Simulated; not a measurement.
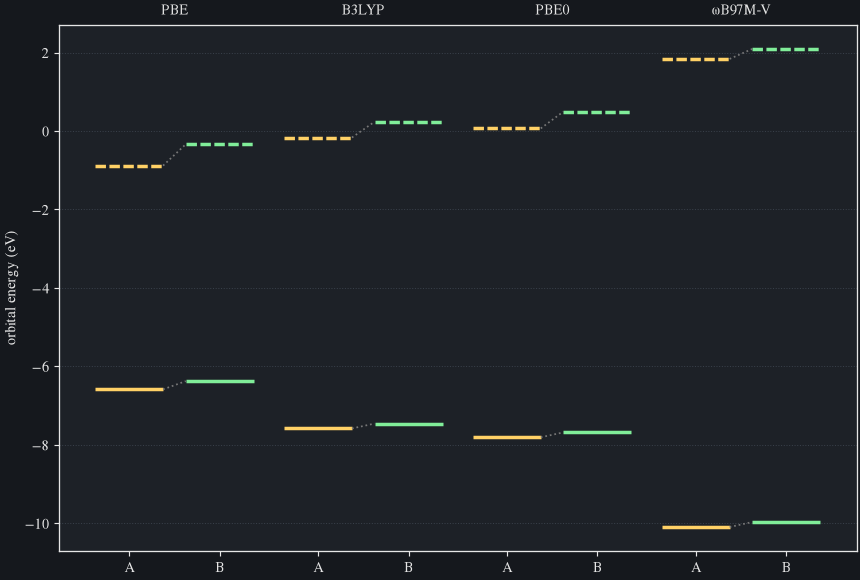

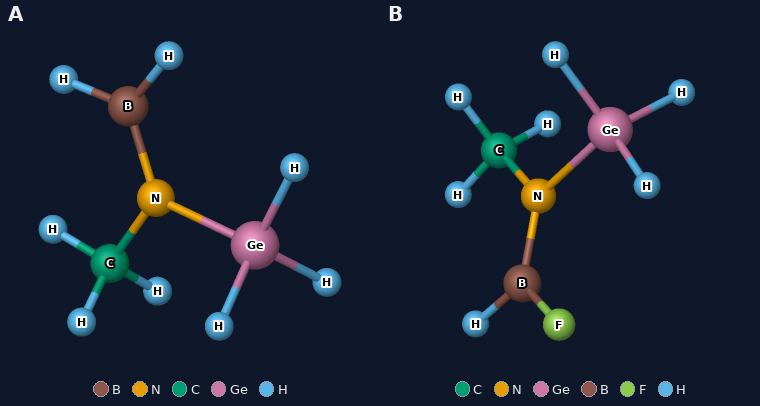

One change: A, CH₈BGeN (SMILES B[N](C)[GeH3]), becomes B, CH₇BFGeN (SMILES C[N]([GeH3])BF). H on B is replaced by F. HOMO (solid) and LUMO (dashed) computed in def2-TZVPP at PBE0-D4/def2-TZVP geometries, both minima by their frequencies, gas phase. Empty levels above zero depend strongly on the basis.

Q: What does the change do to HOMO and LUMO?

A: PBE: the HOMO rises by 0.21 eV, the LUMO rises by 0.54 eV, and the separation goes from 5.70 to 6.04 eV. B3LYP: the HOMO rises by 0.12 eV, the LUMO rises by 0.40 eV, and the separation goes from 7.41 to 7.69 eV. PBE0: the HOMO rises by 0.13 eV, the LUMO rises by 0.43 eV, and the separation goes from 7.87 to 8.18 eV. ωB97M-V: the HOMO rises by 0.13 eV, the LUMO rises by 0.26 eV, and the separation goes from 11.93 to 12.06 eV.

Q: Do the functionals agree on the effect?

A: They agree on the direction for both levels; the HOMO shift lies between 0.12 and 0.21 eV and the LUMO shift between 0.26 and 0.54 eV, while the separations themselves differ by up to 6.2 eV between functionals.

Known limits of this run: one conformer of each flexible molecule.
